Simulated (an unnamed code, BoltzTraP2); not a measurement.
# Strain and the band edges of Cu3SeCl (invented, antiperovskite type)

What does a small strain do to the gap and valleys of Cu3SeCl (invented, antiperovskite type)? The cell was relaxed beforehand at this level; its volume lies 43.9 % under that of the starting entry.

Program: the unnamed code. Level of theory: DFT PBEsol, scalar-relativistic, plane waves, PAW. Results are calculated unless marked as measured.

## 1. The starting structure

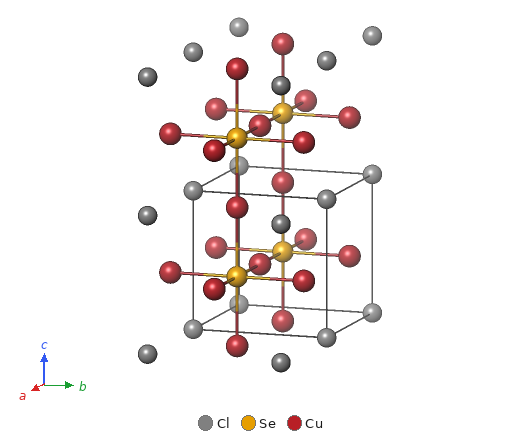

Start, viewed slightly off an axis; chlorine grey, selenium orange, copper red. 2×1×2 cells are drawn. Some periodic images of atoms are drawn too.

## 2. Tighter thresholds

The runs that follow take small differences, which need a base closer to rest than an ordinary relaxation gives.

Contents of input.yaml:

```yaml
crystal:
  lattice:
    - [4.536791016, 0.0, 0.0]
    - [0.0, 4.536791016, 0.0]
    - [0.0, 0.0, 4.536791016]
  atoms:
    - { symbol: Cl, position: [0.0, 0.0, 0.0] }
    - { symbol: Se, position: [0.5, 0.5, 0.5] }
    - { symbol: Cu, position: [0.5, 0.5, 0.0] }
    - { symbol: Cu, position: [0.5, 0.0, 0.5] }
    - { symbol: Cu, position: [0.0, 0.5, 0.5] }
kpoints:
  mp_grid: { grid: [6, 6, 6] }
hamiltonian:
  xc: pbesol
scf:
  occupations: { method: fixed }
output:
  forces: true
  stress: true
  eigenvalues: true
relax:
  adjacent_minimum: "off"
  f_tol: 0.001
  max_steps: 60
  cell: { stress_tol: 0.01 }
```

On the command line:

```sh
> dft run input.yaml --threads 4 --pin off --max-ram 9216MiB --backend cpu --events-out ev --progress --plain --runs-dir out
```

Numbers of over 12 decimals in the logs are rounded to 6 here.

The program printed:

```text
Engine: dft, x86_64-unknown-linux-gnu
Pseudopotentials: kind: paw
Pseudopotential: Cl, paw, valence charge 7, recommended cutoff 420 eV (normal), Cl.paw
Pseudopotential: Se, paw, valence charge 16, recommended cutoff 420 eV (normal), Se.paw
Pseudopotential: Cu, paw, valence charge 19, recommended cutoff 420 eV (normal), Cu.paw
Functional definition: PBEsol
  exchange = pbesol_x
[...]
cell:  # Å, volume = 93.3784 Å³
    - [4.536791016, 0.0, 0.0]
    - [0.0, 4.536791016, 0.0]
    - [0.0, 0.0, 4.536791016]
  atoms:
    - { symbol: Cl, position: [0.0, 0.0, 0.0] }
    - { symbol: Se, position: [0.5, 0.5, 0.5] }
    - { symbol: Cu, position: [0.5, 0.5, 0.0] }
    - { symbol: Cu, position: [0.5, 0.0, 0.5] }
    - { symbol: Cu, position: [0.0, 0.5, 0.5] }
[key lines of the parts left out:]
SCF converged after 7 iterations
Free energy (F): -26250.502057 eV
Fermi energy:    8.581629 eV
P = ⅓ Tr σ = 0.0008 GPa (0.008 kbar)
```

The job ended after 3.3 s (4 threads of Intel Xeon Platinum 8375C at 2.90GHz (Ice Lake), shared host; peak memory 0.53 GiB).

Little changed from the start: no atom moved by 0.005 Å and no cell edge by 0.1 %.

Numbers from this step:

```yaml
free_energy: -26250.5021 eV
pressure: 8.08e-4 GPa
energy_per_atom: -5250.1004 eV
volume_per_atom: 18.68 Å³
vbm_k: 0, -0.5, -0.5
cbm_k: 0, -0.5, -0.5
gap_on_the_ground_state_mesh: 1.510 eV
direct_gap_on_the_ground_state_mesh: 1.510 eV
```

## 3. Effective masses

Central differences along 13 directions give the curvature at each extremum. Two step lengths are used, which the caption names.

input.yaml, the sections that differ from step 2:

```yaml
scf:
  occupations: { method: gaussian, width: 0.01 }
  n_extra_bands: 11
output:
  eigenvalues: true
  eigenstates:
    kpoints:
      - [0.0, -0.5, -0.5]
      - [0.005776422, -0.5, -0.5]
      - [0.0, -0.494223578, -0.5]
      - [0.0, -0.5, -0.494223578]
      - [0.004084547, -0.495915453, -0.5]
      - [0.004084547, -0.504084547, -0.5]
      - [0.004084547, -0.5, -0.495915453]
      - [0.004084547, -0.5, -0.504084547]
      [... 151 more points cut here ...]
checkpoint:
  read: start.run
  write: ck
  compress: false
  write_wavefunctions: false
  write_every: 100000
# crystal, kpoints, hamiltonian: as in step 2
# relax: removed
```

The program printed:

```text
Warning: checkpoint.read: basis.xc_grid differs: saved 2, current 1 (points along each axis for each point of the dense box; where the key is left out runs that use forces, runs that use the stress, dielectric runs by a finite field, finite-displacement phonons, runs of phonons.displacement_patterns under a GGA or a meta-GGA, phonons by method: dfpt, dielectric runs by the response, runs on support functions, runs on [...]
[...]
--- Band table (eV; the first three rows and the last of 20) ---
  k-point 0: bands = [... 36 lower, 7.2821, 7.2821, 7.2821, 7.4896, 10.1017, 10.5957, 10.5957, 16.9858, ... 7 higher]
  k-point 1: bands = [... 36 lower, 7.3174, 7.3630, 7.3630, 7.4587, 10.5272, 10.6878, 11.2330, 15.6767, ... 7 higher]
  k-point 2: bands = [... 36 lower, 7.4504, 7.5716, 7.5716, 7.6221, 10.9337, 11.1287, 13.0938, 14.2530, ... 7 higher]
  k-point 19: bands = [... 36 lower, 7.3769, 8.2190, 8.2190, 8.2190, 12.4932, 12.4932, 12.4932, 15.8018, ... 7 higher]
[key lines of the parts left out:]
SCF converged after 3 iterations
Free energy (F): -26250.502064 eV
Fermi energy:    9.336591 eV
```

Wall time 7.3 s (4 threads); peak memory 0.69 GiB.

This step gave:

| Item | Value |
| --- | --- |
| gap | 1.510 eV |
| least direct gap at the extrema | 1.510 eV |

Principal masses from central differences at 0.008 and 0.03 1/Å; none where several bands meet, where no mass tensor could be fitted or where the gap at the point is too small for a parabola. Band extrema:

| band | point | k1 | k2 | k3 | valleys in the zone | degeneracy | E - E_VBM (eV) | direct gap there (eV) | m1 (m_e) | m2 (m_e) | m3 (m_e) | DOS mass of one valley (m_e) | conductivity mass (m_e) | non-parabolicity (1/eV) |
| --- | --- | --- | --- | --- | --- | --- | --- | --- | --- | --- | --- | --- | --- | --- |
| conduction | M | 0 | -0.5 | -0.5 | 3 | 1 | 1.51 | 1.51 | 0.169 | 0.705 | 0.705 | 0.438 | 0.343 | - |
| conduction | Γ | 0 | 0 | 0 | 1 | 1 | 1.52 | 2.612 | 0.333 | 0.333 | 0.333 | 0.333 | 0.333 | - |
| valence | M | 0 | -0.5 | -0.5 | 3 | 2 | 0 | 1.51 | - | - | - | - | - | - |

The refined gap is 1.510 eV, within a few meV of the value on the ground-state mesh.

## 4. Strained cell: uniform, +0.5 %

Uniform scaling of the cell gives the volume potentials and the stiffness against it.

The cell differs from the one that the last finished run ended in (a 4.537 → 4.559 Å, b 4.537 → 4.559 Å, c 4.537 → 4.559 Å).

Contents of input.yaml:

```yaml
crystal:
  lattice:
    - [4.5594749711, 0.0, 0.0]
    - [0.0, 4.5594749711, 0.0]
    - [0.0, 0.0, 4.5594749711]
  atoms:
    - { symbol: Cl, position: [0.0, 0.0, 0.0] }
    - { symbol: Se, position: [0.5, 0.5, 0.5] }
    - { symbol: Cu, position: [0.5, 0.5, 0.0] }
    - { symbol: Cu, position: [0.5, 0.0, 0.5] }
    - { symbol: Cu, position: [0.0, 0.5, 0.5] }
kpoints:
  mp_grid: { grid: [6, 6, 6] }
hamiltonian:
  xc: pbesol
scf:
  occupations: { method: gaussian, width: 0.01 }
  n_extra_bands: 8
output:
  forces: true
  stress: true
  eigenvalues: true
  eigenstates:
    kpoints:
      - [0.0, 0.5, 0.5]
      - [0.5, 0.0, 0.5]
      - [0.5, 0.5, 0.0]
      - [0.0, 0.0, 0.0]
      - [0.0, 0.5, 0.5]
      - [0.5, 0.0, 0.5]
      - [0.5, 0.5, 0.0]
  write_potential: true
  volumetric_format: npy
```

The program printed:

```text
[...]
Crystal: 5 atoms, lattice volume = 94.786 Å³
Basis set: ecut = 420 eV, 1863 PW (Γ), exchange–correlation on 64×64×64 points (8 copies of the dense FFT grid, shifted against one another)
Bands: 48, of which v1, the nominal top of the filled ones, is band 40 counted from 1 (39 counted from 0)
Symmetry: 48 space group operations
[...]
k-points: 20 of 216
[...]
k-point 0: bands = [... 36 lower, 7.0920, 7.0920, 7.0920, 7.2941, 9.8153, 10.3606, 10.3606, 16.7293, ... 4 higher]
  k-point 1: bands = [... 36 lower, 7.1221, 7.1691, 7.1691, 7.2642, 10.2469, 10.4507, 10.9825, 15.4386, ... 4 higher]
  k-point 2: bands = [... 36 lower, 7.2546, 7.3718, 7.3718, 7.4163, 10.6898, 10.8475, 12.8181, 14.0362, ... 4 higher]
  k-point 19: bands = [... 36 lower, 7.1844, 8.0077, 8.0077, 8.0077, 12.2592, 12.2592, 12.2592, 15.4918, ... 4 higher]
[key lines of the parts left out:]
SCF converged after 9 iterations
Free energy (F): -26250.497517 eV
Fermi energy:    9.086565 eV
P = ⅓ Tr σ = -1.0121 GPa (-10.121 kbar)
```

Wall time 2.3 s (4 threads); peak memory 0.52 GiB; 7.3 s of CPU time.

From the run's Fermi level; bands 1 to 40 are filled. Levels at the listed points:

```csv
k1,k2,k3,band 38 (eV),band 39 (eV),band 40 (eV),band 41 (eV),band 42 (eV),band 43 (eV)
0,0.5,0.5,-1.223,-0.7288,-0.7288,0.7642,1.015,4.224
0.5,0,0.5,-1.223,-0.7288,-0.7288,0.7642,1.015,4.224
0.5,0.5,0,-1.223,-0.7288,-0.7288,0.7642,1.015,4.224
0,0,0,-1.995,-1.995,-1.792,0.7287,1.274,1.274
0,0.5,0.5,-1.223,-0.7288,-0.7288,0.7642,1.015,4.224
0.5,0,0.5,-1.223,-0.7288,-0.7288,0.7642,1.015,4.224
0.5,0.5,0,-1.223,-0.7288,-0.7288,0.7642,1.015,4.224
```

The pressure is -1.01 GPa.

The run ends at a pressure of -1.01 GPa.

## 5. Strained cell: uniform, -0.5 %

The same strain reversed: the difference of the two runs gives the linear term.

The cell differs from the one that the last finished run ended in (a 4.559 → 4.514 Å, b 4.559 → 4.514 Å, c 4.559 → 4.514 Å).

Changes to input.yaml since step 4:

```diff
@@ -2,5 +2,5 @@
   lattice:
-    - [4.5594749711, 0.0, 0.0]
-    - [0.0, 4.5594749711, 0.0]
-    - [0.0, 0.0, 4.5594749711]
+    - [4.5141070609, 0.0, 0.0]
+    - [0.0, 4.5141070609, 0.0]
+    - [0.0, 0.0, 4.5141070609]
   atoms:
```

The program printed:

```text
[...]
Crystal: 5 atoms, lattice volume = 91.985 Å³
Basis set: ecut = 420 eV, 1791 PW (Γ), exchange–correlation on 64×64×64 points (8 copies of the dense FFT grid, shifted against one another)
Bands: 48, of which v1, the nominal top of the filled ones, is band 40 counted from 1 (39 counted from 0)
Symmetry: 48 space group operations
[...]
k-points: 20 of 216
[...]
k-point 0: bands = [... 36 lower, 7.4758, 7.4758, 7.4758, 7.6888, 10.3947, 10.8353, 10.8353, 17.2470, ... 4 higher]
  k-point 1: bands = [... 36 lower, 7.5184, 7.5607, 7.5607, 7.6571, 10.8125, 10.9293, 11.4896, 15.9194, ... 4 higher]
  k-point 2: bands = [... 36 lower, 7.6499, 7.7754, 7.7754, 7.8322, 11.1823, 11.4156, 13.3753, 14.4742, ... 4 higher]
  k-point 19: bands = [... 36 lower, 7.5731, 8.4344, 8.4344, 8.4344, 12.7325, 12.7325, 12.7325, 16.1171, ... 4 higher]
[key lines of the parts left out:]
SCF converged after 9 iterations
Free energy (F): -26250.497289 eV
Fermi energy:    9.573665 eV
P = ⅓ Tr σ = 1.0995 GPa (10.995 kbar)
```

It took 2.2 s on 4 threads; peak memory 0.52 GiB; 6.9 s of CPU time.

From the run's Fermi level; bands 1 to 40 are filled. Levels at the listed points:

| k1 | k2 | k3 | band 38 (eV) | band 39 (eV) | band 40 (eV) | band 41 (eV) | band 42 (eV) | band 43 (eV) |
| --- | --- | --- | --- | --- | --- | --- | --- | --- |
| 0 | 0.5 | 0.5 | -1.275 | -0.7634 | -0.7634 | 0.7634 | 0.9054 | 4.167 |
| 0.5 | 0 | 0.5 | -1.275 | -0.7634 | -0.7634 | 0.7634 | 0.9054 | 4.167 |
| 0.5 | 0.5 | 0 | -1.275 | -0.7634 | -0.7634 | 0.7634 | 0.9054 | 4.167 |
| 0 | 0 | 0 | -2.098 | -2.098 | -1.885 | 0.8211 | 1.262 | 1.262 |
| 0 | 0.5 | 0.5 | -1.275 | -0.7634 | -0.7634 | 0.7634 | 0.9054 | 4.167 |
| 0.5 | 0 | 0.5 | -1.275 | -0.7634 | -0.7634 | 0.7634 | 0.9054 | 4.167 |
| 0.5 | 0.5 | 0 | -1.275 | -0.7634 | -0.7634 | 0.7634 | 0.9054 | 4.167 |

The pressure is 1.10 GPa.

The run ends at a pressure of 1.10 GPa.

## 6. Strained cell: along z, +0.5 %

A stretch along z lowers the symmetry: it can split degenerate edges and shift valleys on the z axis against those on x and y.

The cell differs from the one that the last finished run ended in (a 4.514 → 4.537 Å, b 4.514 → 4.537 Å, c 4.514 → 4.559 Å).

Changes to input.yaml since step 5:

```diff
@@ -2,5 +2,5 @@
   lattice:
-    - [4.5141070609, 0.0, 0.0]
-    - [0.0, 4.5141070609, 0.0]
-    - [0.0, 0.0, 4.5141070609]
+    - [4.536791016, 0.0, 0.0]
+    - [0.0, 4.536791016, 0.0]
+    - [0.0, 0.0, 4.5594749711]
   atoms:
```

The program printed:

```text
[...]
Crystal: 5 atoms, lattice volume = 93.845 Å³
Basis set: ecut = 420 eV, 1839 PW (Γ), exchange–correlation on 64×64×64 points (8 copies of the dense FFT grid, shifted against one another)
Bands: 48, of which v1, the nominal top of the filled ones, is band 40 counted from 1 (39 counted from 0)
Symmetry: 16 space group operations
[...]
k-points: 40 of 216
[...]
k-point 0: bands = [... 36 lower, 7.2088, 7.2240, 7.2240, 7.4245, 10.0055, 10.4978, 10.5368, 16.8858, ... 4 higher]
  k-point 1: bands = [... 36 lower, 7.2491, 7.2951, 7.2951, 7.3931, 10.4365, 10.6269, 11.1160, 15.5934, ... 4 higher]
  k-point 2: bands = [... 36 lower, 7.3897, 7.4951, 7.4951, 7.5466, 10.8662, 11.0344, 12.9600, 14.1909, ... 4 higher]
  k-point 39: bands = [... 36 lower, 7.3213, 8.1473, 8.1473, 8.1507, 12.3803, 12.4320, 12.4320, 15.6375, ... 4 higher]
[key lines of the parts left out:]
SCF converged after 9 iterations
Free energy (F): -26250.501036 eV
Fermi energy:    9.255525 eV
P = ⅓ Tr σ = -0.3427 GPa (-3.427 kbar)
```

The job ended after 4 s (4 threads; peak memory 0.56 GiB).

From the run's Fermi level; bands 1 to 40 are filled. Levels at the listed points:

| k1 | k2 | k3 | band 38 (eV) | band 39 (eV) | band 40 (eV) | band 41 (eV) | band 42 (eV) | band 43 (eV) |
| --- | --- | --- | --- | --- | --- | --- | --- | --- |
| 0 | 0.5 | 0.5 | -1.251 | -0.7577 | -0.7326 | 0.767 | 0.9818 | 4.205 |
| 0.5 | 0 | 0.5 | -1.251 | -0.7577 | -0.7326 | 0.767 | 0.9818 | 4.205 |
| 0.5 | 0.5 | 0 | -1.244 | -0.7563 | -0.7563 | 0.7326 | 0.947 | 4.17 |
| 0 | 0 | 0 | -2.032 | -2.032 | -1.831 | 0.75 | 1.242 | 1.281 |
| 0 | 0.5 | 0.5 | -1.251 | -0.7577 | -0.7326 | 0.767 | 0.9818 | 4.205 |
| 0.5 | 0 | 0.5 | -1.251 | -0.7577 | -0.7326 | 0.767 | 0.9818 | 4.205 |
| 0.5 | 0.5 | 0 | -1.244 | -0.7563 | -0.7563 | 0.7326 | 0.947 | 4.17 |

At this level the gap is 1.47 eV on the k-mesh of the self-consistent run, which can miss the band edges.

## 7. Strained cell: along z, -0.5 %

The opposite sign, so that central differences cancel the even orders.

The cell differs from the one that the last finished run ended in (c 4.559 → 4.514 Å).

Changes to input.yaml since step 6:

```diff
@@ -4,3 +4,3 @@
     - [0.0, 4.536791016, 0.0]
-    - [0.0, 0.0, 4.5594749711]
+    - [0.0, 0.0, 4.5141070609]
   atoms:
```

The program printed:

```text
[...]
Crystal: 5 atoms, lattice volume = 92.911 Å³
Basis set: ecut = 420 eV, 1831 PW (Γ), exchange–correlation on 64×64×64 points (8 copies of the dense FFT grid, shifted against one another)
Bands: 48, of which v1, the nominal top of the filled ones, is band 40 counted from 1 (39 counted from 0)
Symmetry: 16 space group operations
[...]
k-points: 40 of 216
[...]
k-point 0: bands = [... 36 lower, 7.3420, 7.3420, 7.3565, 7.5560, 10.1987, 10.6552, 10.6958, 17.0654, ... 4 higher]
  k-point 1: bands = [... 36 lower, 7.3918, 7.4345, 7.4345, 7.5257, 10.6188, 10.7492, 11.3522, 15.7612, ... 4 higher]
  k-point 2: bands = [... 36 lower, 7.5118, 7.6497, 7.6497, 7.6987, 11.0019, 11.2240, 13.2290, 14.3161, ... 4 higher]
  k-point 39: bands = [... 36 lower, 7.4465, 8.2885, 8.2918, 8.2918, 12.5550, 12.5550, 12.6074, 15.8761, ... 4 higher]
[key lines of the parts left out:]
SCF converged after 9 iterations
Free energy (F): -26250.500968 eV
Fermi energy:    9.413852 eV
P = ⅓ Tr σ = 0.3611 GPa (3.611 kbar)
```

Run time: 4.2 s. Hardware: 4 threads; peak memory 0.55 GiB; 15 s of CPU time.

From the run's Fermi level; bands 1 to 40 are filled. Levels at the listed points:

```
 k1   k2   k3  band 38 (eV)  band 39 (eV)  band 40 (eV)  band 41 (eV)  band 42 (eV)  band 43 (eV)
  0  0.5  0.5        -1.259       -0.7728       -0.7474        0.7474         0.926         4.163
0.5    0  0.5        -1.259       -0.7728       -0.7474        0.7474         0.926         4.163
0.5  0.5    0        -1.267       -0.7489       -0.7489        0.7831        0.9612         4.209
  0    0    0        -2.072        -2.057        -1.858        0.7848         1.241         1.282
  0  0.5  0.5        -1.259       -0.7728       -0.7474        0.7474         0.926         4.163
0.5    0  0.5        -1.259       -0.7728       -0.7474        0.7474         0.926         4.163
0.5  0.5    0        -1.267       -0.7489       -0.7489        0.7831        0.9612         4.209
```

The run ends at a pressure of 0.36 GPa.

## 8. Strained cell: shear along [111], +0.5 %

A shear along [111] gives the trigonal potential and C44.

The cell differs from the one that the last finished run ended in (c 4.514 → 4.537 Å, α 90.0 → 89.4°, β 90.0 → 89.4°, γ 90.0 → 89.4°).

Changes to input.yaml since step 7:

```diff
@@ -2,5 +2,5 @@
   lattice:
-    - [4.536791016, 0.0, 0.0]
-    - [0.0, 4.536791016, 0.0]
-    - [0.0, 0.0, 4.5141070609]
+    - [4.536791016, 0.0226839551, 0.0226839551]
+    - [0.0226839551, 4.536791016, 0.0226839551]
+    - [0.0226839551, 0.0226839551, 4.536791016]
   atoms:
```

The program printed:

```text
[...]
Crystal: 5 atoms, lattice volume = 93.371 Å³
Basis set: ecut = 420 eV, 1827 PW (Γ), exchange–correlation on 64×64×64 points (8 copies of the dense FFT grid, shifted against one another)
Bands: 48, of which v1, the nominal top of the filled ones, is band 40 counted from 1 (39 counted from 0)
Symmetry: 12 space group operations
[...]
k-points: 32 of 216
[...]
k-point 0: bands = [... 36 lower, 7.2816, 7.2816, 7.2854, 7.4908, 10.1021, 10.5977, 10.5977, 16.9134, ... 4 higher]
  k-point 1: bands = [... 36 lower, 7.3210, 7.3646, 7.3664, 7.4600, 10.5278, 10.6898, 11.2345, 15.6559, ... 4 higher]
  k-point 2: bands = [... 36 lower, 7.4549, 7.5675, 7.5728, 7.6276, 10.9360, 11.1289, 13.0945, 14.2530, ... 4 higher]
  k-point 31: bands = [... 36 lower, 7.3885, 8.1822, 8.2389, 8.2389, 12.4031, 12.5406, 12.5406, 15.7370, ... 4 higher]
[key lines of the parts left out:]
SCF converged after 9 iterations
Free energy (F): -26250.502374 eV
Fermi energy:    9.340217 eV
P = ⅓ Tr σ = 0.0025 GPa (0.025 kbar)
```

Run time: 3.1 s. Hardware: 4 threads; peak memory 0.54 GiB.

From the run's Fermi level; bands 1 to 40 are filled. Levels at the listed points:

```csv
k1,k2,k3,band 38 (eV),band 39 (eV),band 40 (eV),band 41 (eV),band 42 (eV),band 43 (eV)
0,0.5,0.5,-1.261,-0.7637,-0.7495,0.7495,0.9501,4.159
0.5,0,0.5,-1.261,-0.7637,-0.7495,0.7495,0.9501,4.159
0.5,0.5,0,-1.261,-0.7637,-0.7495,0.7495,0.9501,4.159
0,0,0,-2.059,-2.055,-1.849,0.7619,1.258,1.258
0,0.5,0.5,-1.261,-0.7637,-0.7495,0.7495,0.9501,4.159
0.5,0,0.5,-1.261,-0.7637,-0.7495,0.7495,0.9501,4.159
0.5,0.5,0,-1.261,-0.7637,-0.7495,0.7495,0.9501,4.159
```

The run ends at a pressure of 0.00 GPa.

(Continued in part 2 of 2.)

[Launcher and loader lines and one remark on files are left out of these logs.]

[Logs are printed without paths, hosts, clocks, repeated set-up lines and the standing remarks that a program may print on its own settings, such as how far it seeks lower states.]

[Hosts, paths, dates, database ids (printed as entryN), source tags and the programs' standing remarks are cut or masked in the printed files.]
